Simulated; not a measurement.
# Y3SbAs4: what a guessed cell relaxes into, part 2 of 3

The task: take a trial cell of Y3SbAs4 to zero force and stress.

DFT PBE, scalar-relativistic, plane waves, PAW. Earlier steps stand in the parts before.

**3. Rough relaxation on the coarse mesh**

input.yaml, as its differences from that of step 2:

```diff
@@ -27 +27,6 @@
   eigenvalues: true
+relax:
+  adjacent_minimum: "off"
+  f_tol: 0.04
+  max_steps: 70
+  cell: { stress_tol: 0.4 }
```

Launch:

```bash
$ dft run input.yaml --threads 1 --pin off --max-ram 2560MiB --backend cpu --events-out ev --progress --plain --runs-dir out
```

Log:

```text
Warning: RAYON_NUM_THREADS=1 ignored (pool sized by the plan → 1); use --threads N
Engine: dft, x86_64-unknown-linux-gnu
Pseudopotentials: kind: paw
Pseudopotential: Y, paw, valence charge 11, recommended cutoff 420 eV (normal), Y.paw
Pseudopotential: Sb, paw, valence charge 15, recommended cutoff 420 eV (normal), Sb.paw
Pseudopotential: As, paw, valence charge 15, recommended cutoff 420 eV (normal), As.paw
Functional definition: PBE
  parameter kappa = 0.804
  parameter beta = 0.06672455060314922
  exchange = pbe_x(kappa = kappa, mu = beta*pi^2/3)
  correlation = pbe_c(beta = beta)
Crystal: 8 atoms, lattice volume = 242.260 Å³
Basis set: ecut = 420 eV, 4747 PW (Γ), exchange–correlation on 96×96×96 points (8 copies of the dense FFT grid, shifted against one another)
Bands: 65, of which v1, the nominal top of the filled ones, is band 54 counted from 1 (53 counted from 0)
Symmetry: 16 space group operations
Space group: I4/mmm (ITA 139), of the structure as read, at distance tolerance 6.2e-5 Å
k-points: 13 of 64
Non-local potential: Y, projectors of the file, l = 0: 3, l = 1: 2, l = 2: 2, l = 3: 1
Non-local potential: Sb, projectors of the file, l = 0: 2, l = 1: 2, l = 2: 2, l = 3: 2
Non-local potential: As, projectors of the file, l = 0: 2, l = 1: 2, l = 2: 3, l = 3: 1
PAW form: soft (Blöchl's): semilocal exchange-correlation on the pseudo side does not see the compensation charge
PAW one-centre angular grid: Y, 590 points (default); XC on 64 Gauss nodes
PAW one-centre angular grid: Sb, 590 points (default); XC on 64 Gauss nodes
PAW one-centre angular grid: As, 590 points (default); XC on 64 Gauss nodes
Initial density: superposition of atomic densities (neutral atoms: chi_scale 0, normalization atom), corrected by the library's trained network
Initial wavefunctions: pseudopotential atomic-orbital guess
Functional: x = pbe(κ = 0.804, μ = 0.2195149727645171), c = pbe(β = 0.06672455060314922)
SCF iter   1: F=—  HF=-37432.591301 eV  |F-HF|=—  |Δ(HF+E_count)|=         —  Δρ=1.02e-2  dr2=5.76e-1  ethr=1.77e-3  ⟨swp⟩=6.5  Hψ=3211  notcnv=0
preconditioner: auto → LDOS  [metal: Δε(μ)=0.023 eV  Ē_g=6.157 eV  σ=0.100 eV  W_gap=0.13  n_scr=62 (ndim 8)  ℏωp=13.9 eV  f_vac=0.076  D(μ)=9.93/eV (n_scr^D=70)  β→1.0]
SCF iter   2: F=—  HF=-37432.523782 eV  |F-HF|=—  |Δ(HF+E_count)|=   6.75e-2  Δρ=3.64e-3  dr2=4.16e-2  ethr=5.33e-4  ⟨swp⟩=2.0  Hψ=1754  notcnv=0  defer=40
SCF iter   3: F=—  HF=-37432.522408 eV  |F-HF|=—  |Δ(HF+E_count)|=   1.37e-3  Δρ=1.63e-3  dr2=1.89e-2  ethr=3.85e-5  ⟨swp⟩=2.0  Hψ=1553  notcnv=0  defer=40
SCF iter   4: F=—  HF=-37432.519458 eV  |F-HF|=—  |Δ(HF+E_count)|=   2.95e-3  Δρ=4.69e-4  dr2=2.00e-3  ethr=1.75e-5  ⟨swp⟩=2.3  Hψ=1157  notcnv=0  defer=40
SCF iter   5: F=—  HF=-37432.519359 eV  |F-HF|=—  |Δ(HF+E_count)|=   9.98e-5  Δρ=1.64e-4  dr2=1.11e-4  ethr=1.85e-6  ⟨swp⟩=2.0  Hψ=950  notcnv=0  defer=40
SCF iter   6: F=—  HF=-37432.519405 eV  |F-HF|=—  |Δ(HF+E_count)|=   4.60e-5  Δρ=7.27e-5  dr2=2.41e-5  ethr=1.03e-7  ⟨swp⟩=2.0  Hψ=1470  notcnv=0  defer=40
SCF iter   7: F=—  HF=-37432.519340 eV  |F-HF|=—  |Δ(HF+E_count)|=   6.48e-5  Δρ=3.42e-5  dr2=5.72e-6  ethr=2.23e-8  ⟨swp⟩=2.0  Hψ=1493  notcnv=0  defer=40
SCF iter   8: F=—  HF=-37432.519341 eV  |F-HF|=—  |Δ(HF+E_count)|=   1.60e-6  Δρ=9.11e-6  dr2=2.91e-7  ethr=5.30e-9  ⟨swp⟩=2.6  Hψ=1354  notcnv=0  defer=40
SCF iter   9: F=-37432.519342 eV  HF=-37432.519342 eV  |F-HF|=1.39e-9  |Δ(HF+E_count)|=   2.24e-7  Δρ=2.27e-6  dr2=1.65e-8  ethr=9.26e-11  ⟨swp⟩=9.8  Hψ=3223  notcnv=0
SCF 1 converged in 9 iterations: F = -37432.519342 eV  dr2 = 1.65e-8
relax step   1: F+E_penalty+E_count = -37432.51934158 eV  Δ(F+E_penalty+E_count) = +0.000e0 eV  max|allowed force component| = 2.157e0 eV/Å  Δτ_max = 0.0000 Å  P = +37.304 GPa  Ω = 242.260 Å³  (9 SCF iters, dr2 threshold 1.00e-7 eV, accepted)
Crystal: 8 atoms, lattice volume = 265.581 Å³
Basis set: ecut = 420 eV, 5127 PW (Γ), exchange–correlation on 96×96×96 points (8 copies of the dense FFT grid, shifted against one another)
Initial density: handed on by an earlier stage of this run
Initial wavefunctions: those handed on with the density
iter 1 solved again at ethr=1.06e-3 eV; its pass at ethr=3.10e-3 eV (dr2=1.14e0 eV) is discarded
SCF iter   1: F=—  HF=-37439.880456 eV  |F-HF|=—  |Δ(HF+E_count)|=         —  Δρ=1.05e-2  dr2=1.15e0  ethr=1.06e-3  ⟨swp⟩=1.0  Hψ=4671  notcnv=0
preconditioner: auto → LDOS  [metal: Δε(μ)=0.013 eV  Ē_g=5.947 eV  σ=0.100 eV  W_gap=0.07  n_scr=70 (ndim 8)  ℏωp=13.3 eV  f_vac=0.116  D(μ)=11.44/eV (n_scr^D=94)  β→1.0]
SCF iter   2: F=—  HF=-37439.730002 eV  |F-HF|=—  |Δ(HF+E_count)|=   1.50e-1  Δρ=4.02e-3  dr2=8.87e-2  ethr=1.06e-3  ⟨swp⟩=3.0  Hψ=1185  notcnv=0
SCF iter   3: F=—  HF=-37439.734750 eV  |F-HF|=—  |Δ(HF+E_count)|=   4.75e-3  Δρ=1.98e-3  dr2=3.69e-2  ethr=8.21e-5  ⟨swp⟩=2.0  Hψ=1721  notcnv=0  defer=19
SCF iter   4: F=—  HF=-37439.726068 eV  |F-HF|=—  |Δ(HF+E_count)|=   8.68e-3  Δρ=5.13e-4  dr2=1.82e-3  ethr=3.41e-5  ⟨swp⟩=2.0  Hψ=1466  notcnv=0  defer=19
SCF iter   5: F=—  HF=-37439.725774 eV  |F-HF|=—  |Δ(HF+E_count)|=   2.94e-4  Δρ=2.14e-4  dr2=3.26e-4  ethr=1.68e-6  ⟨swp⟩=2.0  Hψ=1463  notcnv=0  defer=19
SCF iter   6: F=—  HF=-37439.725730 eV  |F-HF|=—  |Δ(HF+E_count)|=   4.40e-5  Δρ=8.32e-5  dr2=3.28e-5  ethr=3.01e-7  ⟨swp⟩=2.0  Hψ=1475  notcnv=0  defer=19
SCF iter   7: F=—  HF=-37439.725720 eV  |F-HF|=—  |Δ(HF+E_count)|=   9.41e-6  Δρ=3.30e-5  dr2=4.96e-6  ethr=3.04e-8  ⟨swp⟩=2.0  Hψ=1472  notcnv=0  defer=19
SCF iter   8: F=-37439.725722 eV  HF=-37439.725722 eV  |F-HF|=2.64e-8  |Δ(HF+E_count)|=   1.71e-6  Δρ=9.78e-6  dr2=4.48e-7  ethr=7.41e-10  ⟨swp⟩=9.7  Hψ=3927  notcnv=0
SCF 2 converged in 8 iterations: F = -37439.725722 eV  dr2 = 4.48e-7
relax step   2: F+E_penalty+E_count = -37439.72572205 eV  Δ(F+E_penalty+E_count) = -7.206e0 eV  max|allowed force component| = 1.118e-1 eV/Å  Δτ_max = 0.0308 Å  P = +23.698 GPa  Ω = 265.581 Å³  energy of the carried Pulay correction = -2.240e-3 eV  (8 SCF iters, dr2 threshold 8.00e-7 eV, accepted)
Crystal: 8 atoms, lattice volume = 288.272 Å³
Basis set: ecut = 420 eV, 5647 PW (Γ), exchange–correlation on 96×96×96 points (8 copies of the dense FFT grid, shifted against one another)
iter 1 solved again at ethr=8.95e-4 eV; its pass at ethr=3.10e-3 eV (dr2=9.67e-1 eV) is discarded
SCF iter   1: F=—  HF=-37444.648937 eV  |F-HF|=—  |Δ(HF+E_count)|=         —  Δρ=8.86e-3  dr2=9.72e-1  ethr=8.95e-4  ⟨swp⟩=1.0  Hψ=4809  notcnv=0
preconditioner: auto → LDOS  [metal: Δε(μ)=0.022 eV  Ē_g=5.726 eV  σ=0.100 eV  W_gap=0.12  n_scr=70 (ndim 8)  ℏωp=12.8 eV  f_vac=0.163  D(μ)=11.41/eV (n_scr^D=86)  β→1.0]
SCF iter   2: F=—  HF=-37444.512362 eV  |F-HF|=—  |Δ(HF+E_count)|=   1.37e-1  Δρ=3.32e-3  dr2=5.03e-2  ethr=8.95e-4  ⟨swp⟩=2.8  Hψ=1206  notcnv=0
SCF iter   3: F=—  HF=-37444.520168 eV  |F-HF|=—  |Δ(HF+E_count)|=   7.81e-3  Δρ=1.34e-3  dr2=1.68e-2  ethr=4.66e-5  ⟨swp⟩=2.0  Hψ=1741  notcnv=0  defer=2
SCF iter   4: F=—  HF=-37444.514813 eV  |F-HF|=—  |Δ(HF+E_count)|=   5.36e-3  Δρ=3.25e-4  dr2=2.78e-4  ethr=1.56e-5  ⟨swp⟩=2.0  Hψ=1480  notcnv=0  defer=2
SCF iter   5: F=—  HF=-37444.514709 eV  |F-HF|=—  |Δ(HF+E_count)|=   1.04e-4  Δρ=1.39e-4  dr2=6.09e-5  ethr=2.57e-7  ⟨swp⟩=2.0  Hψ=1511  notcnv=0  defer=2
SCF iter   6: F=—  HF=-37444.514748 eV  |F-HF|=—  |Δ(HF+E_count)|=   3.94e-5  Δρ=6.14e-5  dr2=1.29e-5  ethr=5.64e-8  ⟨swp⟩=2.1  Hψ=1500  notcnv=0  defer=2
SCF iter   7: F=—  HF=-37444.514758 eV  |F-HF|=—  |Δ(HF+E_count)|=   9.36e-6  Δρ=2.96e-5  dr2=7.67e-6  ethr=1.19e-8  ⟨swp⟩=2.0  Hψ=1272  notcnv=0  defer=2
SCF iter   8: F=-37444.514758 eV  HF=-37444.514758 eV  |F-HF|=2.53e-7  |Δ(HF+E_count)|=   6.09e-7  Δρ=7.68e-6  dr2=4.04e-7  ethr=7.41e-10  ⟨swp⟩=9.3  Hψ=4449  notcnv=0
SCF 3 converged in 8 iterations: F = -37444.514758 eV  dr2 = 4.04e-7
relax step   3: F+E_penalty+E_count = -37444.51475786 eV  Δ(F+E_penalty+E_count) = -4.789e0 eV  max|allowed force component| = 2.185e-1 eV/Å  Δτ_max = 0.0038 Å  P = +14.410 GPa  Ω = 288.272 Å³  energy of the carried Pulay correction = -4.231e-3 eV  (8 SCF iters, dr2 threshold 8.00e-7 eV, accepted)
[... from here on, the SCF cycles and remarks between the steps are left out ...]
relax step   4: F+E_penalty+E_count = -37447.68790713 eV  Δ(F+E_penalty+E_count) = -3.173e0 eV  max|allowed force component| = 2.626e-2 eV/Å  Δτ_max = 0.0085 Å  P = +8.466 GPa  Ω = 308.954 Å³  energy of the carried Pulay correction = -5.905e-3 eV  (8 SCF iters, dr2 threshold 8.00e-7 eV, accepted)
relax step   5: F+E_penalty+E_count = -37449.71152386 eV  Δ(F+E_penalty+E_count) = -2.024e0 eV  max|allowed force component| = 2.521e-1 eV/Å  Δτ_max = 0.0080 Å  P = +3.901 GPa  Ω = 325.362 Å³  energy of the carried Pulay correction = -7.147e-3 eV  (8 SCF iters, dr2 threshold 8.00e-7 eV, accepted)
relax step   6: F+E_penalty+E_count = -37450.47819786 eV  Δ(F+E_penalty+E_count) = -7.667e-1 eV  max|allowed force component| = 1.708e-1 eV/Å  Δτ_max = 0.0045 Å  P = +1.193 GPa  Ω = 329.419 Å³  energy of the carried Pulay correction = -7.444e-3 eV  (8 SCF iters, dr2 threshold 8.00e-7 eV, accepted)
relax step   7: F+E_penalty+E_count = -37450.52254756 eV  Δ(F+E_penalty+E_count) = -4.435e-2 eV  max|allowed force component| = 2.163e-2 eV/Å  Δτ_max = 0.0090 Å  P = -0.444 GPa  Ω = 339.115 Å³  energy of the carried Pulay correction = -8.136e-3 eV  (7 SCF iters, dr2 threshold 8.00e-7 eV, accepted)
relax step   8: F+E_penalty+E_count = -37450.52717733 eV  Δ(F+E_penalty+E_count) = -4.630e-3 eV  max|allowed force component| = 1.445e-2 eV/Å  Δτ_max = 0.0001 Å  P = +0.045 GPa  Ω = 334.695 Å³  energy of the carried Pulay correction = -7.823e-3 eV  (7 SCF iters, dr2 threshold 6.87e-7 eV, accepted)
relax step   9: F+E_penalty+E_count = -37451.01483070 eV  Δ(F+E_penalty+E_count) = -4.877e-1 eV  max|allowed force component| = 1.115e-2 eV/Å  Δτ_max = 0.0000 Å  P = +2.041 GPa  Ω = 334.695 Å³  stress off target by 2.86e0 GPa  SCF on the basis re-selected at this cell (its energy is not comparable with the rows above)  (8 SCF iters)
relax step  10: F+E_penalty+E_count = -37451.16519842 eV  Δ(F+E_penalty+E_count) = -1.504e-1 eV  max|allowed force component| = 1.683e-2 eV/Å  Δτ_max = 0.0030 Å  P = +0.597 GPa  Ω = 349.174 Å³  energy of the carried Pulay correction = -9.852e-4 eV  (8 SCF iters, dr2 threshold 8.00e-7 eV, accepted)
relax step  11: F+E_penalty+E_count = -37451.18001990 eV  Δ(F+E_penalty+E_count) = -1.482e-2 eV  max|allowed force component| = 1.864e-3 eV/Å  Δτ_max = 0.0030 Å  P = -0.018 GPa  Ω = 356.533 Å³  energy of the carried Pulay correction = -1.620e-3 eV  (7 SCF iters, dr2 threshold 8.00e-7 eV, accepted)
Basis set: ecut = 420 eV, 6983 PW (Γ), exchange–correlation on 120×120×120 points (8 copies of the dense FFT grid, shifted against one another)
iter 1 solved again at ethr=1.90e-7 eV; its pass at ethr=3.10e-3 eV (dr2=2.05e-4 eV) is discarded
SCF iter   1: F=—  HF=-37451.180990 eV  |F-HF|=—  |Δ(HF+E_count)|=         —  Δρ=4.00e-5  dr2=7.57e-7  ethr=1.90e-7  ⟨swp⟩=3.9  Hψ=4981  notcnv=0
preconditioner: auto → LDOS  [metal: Δε(μ)=0.006 eV  Ē_g=5.282 eV  σ=0.100 eV  W_gap=0.04  n_scr=54 (ndim 8)  ℏωp=11.5 eV  f_vac=0.220  D(μ)=19.67/eV (n_scr^D=182)  β→1.0]
SCF iter   2: F=—  HF=-37451.181300 eV  |F-HF|=—  |Δ(HF+E_count)|=   3.10e-4  Δρ=8.26e-6  dr2=5.19e-7  ethr=7.01e-10  ⟨swp⟩=2.8  Hψ=1585  notcnv=0
SCF iter   3: F=—  HF=-37451.181299 eV  |F-HF|=—  |Δ(HF+E_count)|=   1.33e-6  Δρ=3.49e-6  dr2=4.52e-8  ethr=4.81e-10  ⟨swp⟩=2.1  Hψ=1515  notcnv=0
SCF iter   4: F=-37451.181299 eV  HF=-37451.181299 eV  |F-HF|=1.39e-8  |Δ(HF+E_count)|=   6.82e-7  Δρ=8.51e-7  dr2=3.99e-9  ethr=4.74e-12  ⟨swp⟩=5.1  Hψ=3620  notcnv=0
SCF 12 converged in 4 iterations: F = -37451.181299 eV  dr2 = 3.99e-9
relax step  12: F+E_penalty+E_count = -37451.18129921 eV  Δ(F+E_penalty+E_count) = -1.279e-3 eV  max|allowed force component| = 1.870e-3 eV/Å  Δτ_max = 0.0000 Å  P = -0.023 GPa  Ω = 356.533 Å³  stress off target by 6.25e-2 GPa  SCF on the basis re-selected at this cell (its energy is not comparable with the rows above)  (4 SCF iters)
basis re-selected at this cell: Δ(F+E_penalty+E_count) = -1.279e-3 eV, ΔP = -0.005 GPa vs the last step (what re-selecting the basis moved, of the pressure what is left beyond the Pulay correction that the steps carried, after the strain that the cell walked since its last selection, with what the two solves' SCF thresholds leave and, on support functions, any second-order correction that the steps lacked; it is no measure of the basis error at this ecutwfc). The dense FFT grid was sized anew with the basis: this SCF ran on 60×60×60 points, the steps before it on 54×54×54, so part of this shift can come from that change (see relax.cell in the input reference). This SCF's stress stands 6.25e-2 GPa from its target on what of the cell is left free (relax.cell.stress_tol is 4.00e-1 GPa) and its largest allowed force component is 1.87e-3 eV/Å (relax.f_tol is 4.00e-2 eV/Å): within both
SCF converged after 4 iterations
Free energy (F): -37451.181299 eV
Harris-Foulkes:  -37451.181299 eV  (|F-HF|=1.39e-8)
Internal energy: -37451.082947 eV  (E = F + TS)
E sigma→0 (E₀):  -37451.132123 eV
Entropy (-TS):   -0.098353 eV (-12.294 meV/atom)
Fermi energy:    3.502087 eV
--- Per-component energies (eV) ---
  E_band       = -2071.043157
  E_kinetic    = 1529.486585
  E_local      = -14964.735254  (includes V_loc(G=0)·N_el)
  E_nonlocal   = -2172.343526
  E_hartree    = 7128.927871
  E_xc         = -968.137274
  E_vxc        = -1000.249971  (∫ρ·V_xc dr)
  E_paw        = -20389.187535  (= ΣΔE_a)
  E_vpaw       = 278.945898  (= ΣTr[D̂ρ^β])
  E_aug_tail   = 0.000038  (compensation charges beyond the density's cutoff)
  E_ewald      = -7615.093853
  E_smearing   = -0.098353  (= −TS)
  E_closure    = -0.000000  (closes the sum)
  Σ components = -37451.181299   (vs F -37451.181299, Δ=0.00e0)
--- Forces (eV/Å), atoms counted from 1 ---
  atom   1  Y      0.00000000     0.00000000    -0.00000000
  atom   2  Y      0.00000000     0.00000000     0.00000000
  atom   3  Y     -0.00000000     0.00000000     0.00000000
  atom   4  Sb    -0.00000000     0.00000000     0.00000000
  atom   5  As     0.00186951     0.00000000     0.00000000
  atom   6  As    -0.00186951     0.00000000     0.00000000
  atom   7  As    -0.00000000     0.00186951    -0.00000000
  atom   8  As    -0.00000000    -0.00186951     0.00000000
  max |Σ_I F_I| component: 2.17e-19 eV/Å
--- Stress (GPa, compression-positive) ---
       -0.062472       0.000000       0.000000
        0.000000      -0.062472       0.000000
        0.000000      -0.000000       0.054674
  P = ⅓ Tr σ = -0.0234 GPa (-0.234 kbar)
--- Band table (eV; the first three rows and the last of 13) ---
  k-point 0: bands = ["-39.1116", "-38.9519", "-37.9652", "-31.2970", "-31.2968", "-31.2968", "-31.2967", "-31.2964", "-31.2963", "-31.2963", "-31.2963", "-31.1950", "-31.1944", "-31.1944", "-31.1936", "-31.1788", "-31.1786", "-31.1786", "-31.1786", "-31.1667", "-31.1667", "-31.1635", "-31.1625", "-25.2814", "-25.2798", "-25.1045", "-25.1045", "-25.0727", "-19.8048", "-19.2110", "-19.2110", "-18.9199", "-18.9199", "-18.5090", "-18.1069", "-18.0681", "-18.0681", "-6.3341", "-5.8265", "-5.5656", "-5.5656", "-4.8575", "0.6335", "1.6255", "1.7083", "2.1392", "2.1392", "2.2496", "2.4352", "2.4352", "2.7264", "3.0209", "3.4057", "3.4057", "4.0041", "4.2436", "4.2436", "4.4279", "4.7390", "4.7390", "5.4416", "5.4789", "5.7768", "7.4254", "7.4254"]
  k-point 1: bands = ["-39.1116", "-38.9519", "-37.9652", "-31.2970", "-31.2968", "-31.2968", "-31.2967", "-31.2964", "-31.2963", "-31.2963", "-31.2962", "-31.1950", "-31.1944", "-31.1943", "-31.1937", "-31.1788", "-31.1787", "-31.1786", "-31.1786", "-31.1663", "-31.1660", "-31.1639", "-31.1631", "-25.2814", "-25.2798", "-25.1045", "-25.1045", "-25.0727", "-19.8048", "-19.2110", "-19.2110", "-18.9199", "-18.9199", "-18.5090", "-18.1069", "-18.0681", "-18.0681", "-6.2426", "-5.8129", "-5.7044", "-5.5824", "-4.8391", "0.9052", "1.7171", "1.8655", "1.9198", "2.2223", "2.2229", "2.4490", "2.6275", "2.6952", "2.8249", "3.2890", "3.4500", "3.6776", "3.8019", "3.8487", "4.1424", "5.0770", "5.3119", "5.5914", "5.8603", "5.9699", "6.9046", "7.2414"]
  k-point 2: bands = ["-39.1116", "-38.9519", "-37.9652", "-31.2970", "-31.2968", "-31.2968", "-31.2967", "-31.2964", "-31.2964", "-31.2963", "-31.2962", "-31.1950", "-31.1944", "-31.1943", "-31.1937", "-31.1788", "-31.1787", "-31.1786", "-31.1785", "-31.1658", "-31.1647", "-31.1644", "-31.1643", "-25.2814", "-25.2798", "-25.1045", "-25.1045", "-25.0727", "-19.8048", "-19.2110", "-19.2110", "-18.9199", "-18.9199", "-18.5090", "-18.1069", "-18.0681", "-18.0681", "-6.0377", "-5.9521", "-5.7970", "-5.6015", "-4.8244", "1.3450", "1.8172", "1.8291", "1.8615", "2.3158", "2.3975", "2.4080", "2.4867", "2.5587", "2.8873", "3.1170", "3.2661", "3.4970", "3.4996", "3.5336", "4.0900", "5.6000", "5.7091", "5.7896", "5.9550", "6.2639", "6.5981", "6.6268"]
  k-point 12: bands = ["-39.1116", "-38.9519", "-37.9652", "-31.2970", "-31.2968", "-31.2968", "-31.2966", "-31.2965", "-31.2963", "-31.2963", "-31.2962", "-31.1950", "-31.1944", "-31.1944", "-31.1937", "-31.1789", "-31.1786", "-31.1786", "-31.1785", "-31.1667", "-31.1667", "-31.1636", "-31.1624", "-25.2814", "-25.2798", "-25.1045", "-25.1045", "-25.0727", "-19.8048", "-19.2110", "-19.2110", "-18.9199", "-18.9199", "-18.5090", "-18.1069", "-18.0681", "-18.0681", "-6.2005", "-5.9699", "-5.5779", "-5.5779", "-4.8538", "1.0772", "1.1228", "1.9893", "2.1889", "2.1889", "2.4140", "2.5435", "2.5435", "2.7847", "2.9907", "3.3602", "3.3602", "3.7960", "3.8433", "3.8684", "3.8684", "4.6993", "4.6993", "5.6452", "5.6914", "6.1700", "7.2779", "7.4353"]
--- Relaxed structure (10 steps of the walk, 10 accepted, 2 SCFs on fresh bases) ---
  F+E_penalty+E_count = -37451.18129921 eV   max|allowed force component| = 1.870e-3 eV/Å   (the final SCF, on the basis selected at the relaxed cell)
  cell:  # Å, volume = 356.5326 Å³
    - [-5.438856836718417, 5.438856836718417, 3.0131725242564737]
    - [5.438856836718417, -5.438856836718417, 3.0131725242564737]
    - [5.438856836718417, 5.438856836718417, -3.0131725242564737]
  atoms:
    - { symbol: Y, position: [0.5, 1.26370493319568e-20, 0.5] }
    - { symbol: Y, position: [5.135054966636965e-20, 0.5, 0.5] }
    - { symbol: Y, position: [5.135054966636958e-20, 1.2637049331957718e-20, 6.398759899832712e-20] }
    - { symbol: Sb, position: [0.5, 0.5, 6.398759899832764e-20] }
    - { symbol: As, position: [5.135054966636967e-20, 0.25362817049639524, 0.25362817049639524] }
    - { symbol: As, position: [5.135054966636985e-20, 0.7463718295036047, 0.7463718295036047] }
    - { symbol: As, position: [0.25362817049639524, 1.2637049331958544e-20, 0.25362817049639524] }
    - { symbol: As, position: [0.7463718295036047, 1.2637049331958681e-20, 0.7463718295036047] }
```

It took 78 s on 1 thread of AMD EPYC 9R45 (Zen 5), shared host; peak memory 0.82 GiB.

The steps of the relaxation:

| step | E - E(step 1) (eV/cell) | largest force component (eV/Å) | pressure (GPa) | volume (Å³) |
| --- | --- | --- | --- | --- |
| 1 | 0.0000 | 2.1569 | 37.30 | 242.26 |
| 2 | -7.2064 | 0.1118 | 23.70 | 265.58 |
| 3 | -11.9954 | 0.2185 | 14.41 | 288.27 |
| 4 | -15.1686 | 0.0263 | 8.47 | 308.95 |
| 5 | -17.1922 | 0.2521 | 3.90 | 325.36 |
| 6 | -17.9589 | 0.1708 | 1.19 | 329.42 |
| 7 | -18.0032 | 0.0216 | -0.44 | 339.11 |
| 8 | -18.0078 | 0.0145 | 0.04 | 334.70 |
| 9 | -18.4955 | 0.0111 | 2.04 | 334.70 |
| 10 | -18.6459 | 0.0168 | 0.60 | 349.17 |
| 11 | -18.6607 | 0.0019 | -0.02 | 356.53 |
| 12 | -18.6620 | 0.0019 | -0.02 | 356.53 |

Step 1 is the start. Steps 9, 12 each repeat the geometry before them on a plane-wave basis chosen anew, so the energy can jump there without any move.

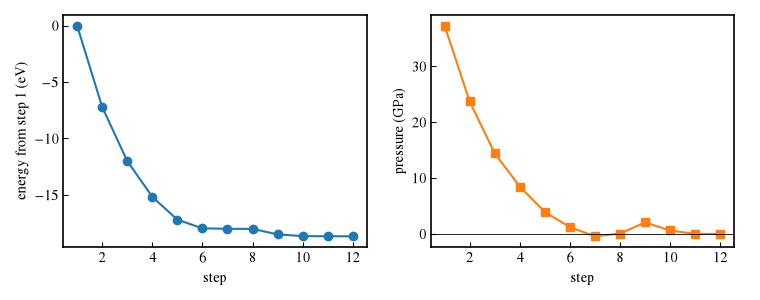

Energy and pressure along the relaxation.

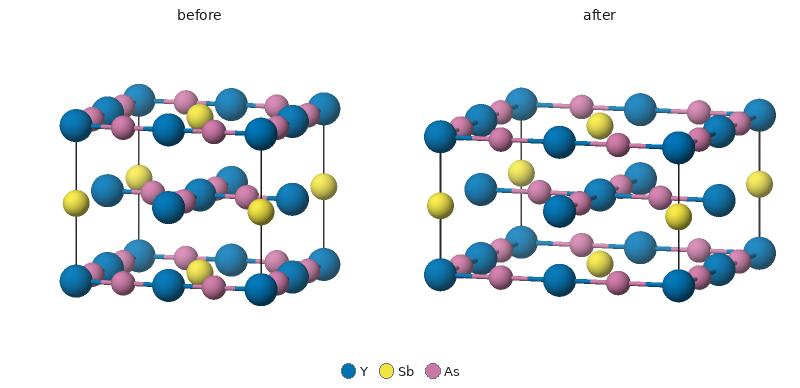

The structure before (left) and after (right) the relaxation, drawn at the same scale.

Lengths and angles in the start's conventional setting:

|  | before | after | change |
| --- | --- | --- | --- |
| a (Å) | 8.445 | 10.878 | +28.8 % |
| b (Å) | 8.445 | 10.878 | +28.8 % |
| c (Å) | 6.793 | 6.026 | -11.3 % |
| volume (Å³/atom) | 30.28 | 44.57 | +47.2 % |
| shortest distance (Å) | 2.074 | 2.680 | +29.2 % |
| space group (0.01 Å) | I4/mmm | I4/mmm | same |

Forces and stress were held to the start's 16 operations: a distortion of lower symmetry was not tested.

(Part 2 of 3 ends here.)
